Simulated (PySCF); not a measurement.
## Electronic structure of CH7BrSi2 (SMILES [SiH3][SiH2]CBr) in real space

Input file:

```
{"job": {"kind": "uv", "xc": "CAM-B3LYP", "basis": "def2-SVPD", "nstates": 8, "ntriplets": 3}, "charge": 0, "multiplicity": 1}
Si    -1.894541    -0.090617    -0.048804
Si     0.313620    -0.777636    -0.011645
C      1.438430     0.770691     0.083490
Br     3.318401     0.234858     0.114047
H     -2.199132     0.764990    -1.198742
H     -2.268695     0.668027     1.147700
H     -2.781406    -1.250487    -0.122641
H      0.767743    -1.502353    -1.205786
H      0.699065    -1.597300     1.144793
H      1.330100     1.427980    -0.776064
H      1.281839     1.354518     0.987410
```

Command:

```sh
OMP_NUM_THREADS=1 python probes_run.py task.json out
```

Geometry: GFN2-xTB.

Method: PySCF 2.14.0, CAM-B3LYP/def2-SVPD, SCF density, gas phase.

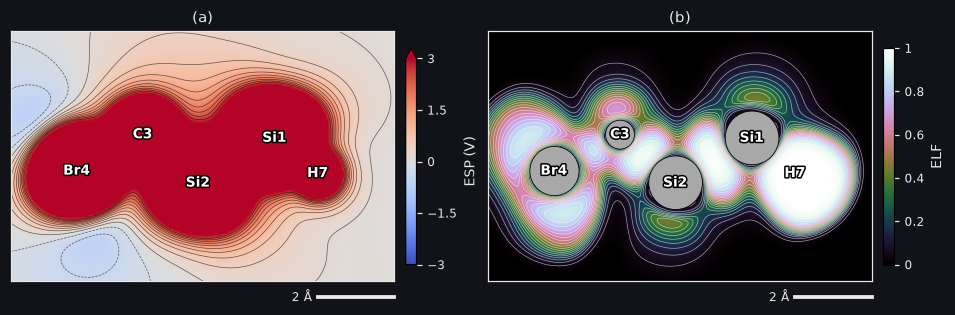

Figure 1. (a) molecular electrostatic potential; (b) ELF on the plane of atoms Si2, Si1 and H7. Grey discs cover the atomic cores in the ELF map.

### Interpret the plot.

The section cuts through Si, C, Br and H sites. C–Si (1.92 Å): the ELF peaks at about 1 between the atoms: localised, covalent bonding. C–Br (1.96 Å): the ELF peaks at about 0.85 between the atoms (a covalent bond). Si–Si (2.31 Å): the ELF peaks at about 1 between the atoms: localised, covalent bonding. Si–H (1.46 Å): the ELF climbs to about 1 towards the hydrogen, as it does in any bond to H. The ELF also peaks beside Br4, away from the bonds: lone-pair regions. In this plane, outside the dense part of the molecule, the potential is most negative (−0.6 V) near Br4.

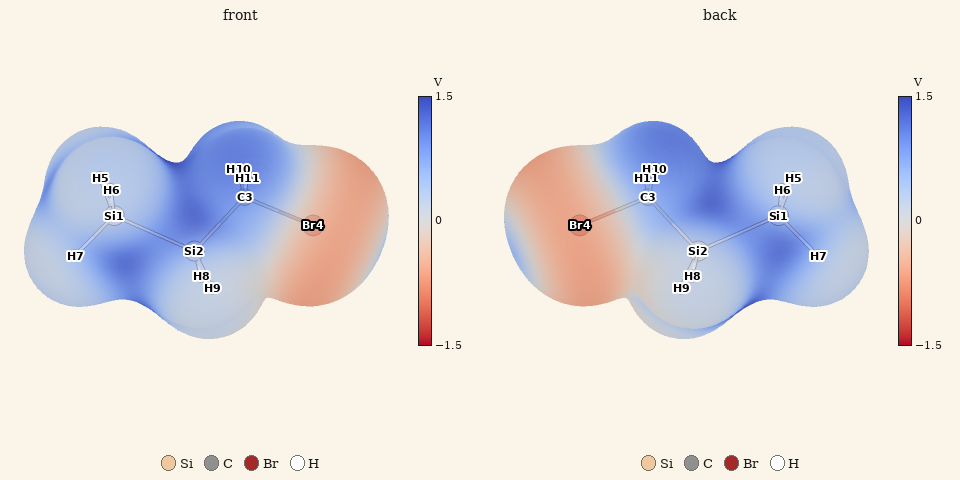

Figure 2. The molecular electrostatic potential painted on the density surface at 0.002 e/bohr³, seen from the front and from behind; red is negative and blue positive.

### Where is the surface potential most negative and most positive?

The most negative region (about −0.7 V) lies over Br4, the most positive (about +1.4 V) over Si1 and Si2. Br4 shows a σ-hole: about +0.6 V at the tip opposite its bond, against about −0.6 V on its flanks.

### What dipole moment does the calculation give?

Its dipole moment is 1.95 D.

Time and hardware: the TDDFT CAM-B3LYP/def2-SVPD run behind this (11 atoms in its input) took 26 s on one thread of Arm Neoverse V2, with a peak memory of 0.69 GiB. The host was shared with other jobs.
